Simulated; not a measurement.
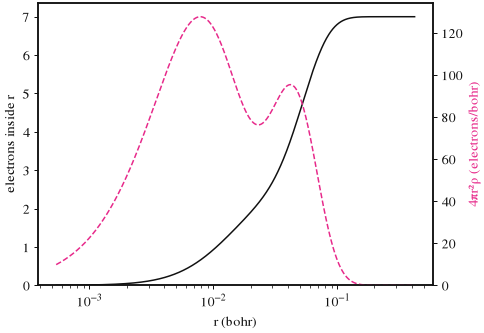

The neptunium ion Np⁸⁶⁺; electrons: [He] 2s2 2p3 (high spin). The calculation used the in-house radial solver at this level: scalar-relativistic Kohn-Sham, PBEsol, spin-polarised, spherical densities, finite nucleus.

The plot shows the number of electrons inside radius r (solid) and the radial density 4πr²ρ (dashed).

What does the plot show?

Answer. The count levels off at 7 electrons. Half of them lie within 0.0390 bohr, 90 % within 0.0779 bohr and 99 % within 0.117 bohr. The radial density has a minimum at 0.0231 bohr, where the count stands at 2.1; this parts the shells that the density resolves.

The run behind this took 0.07 s on one thread (processor not recorded).
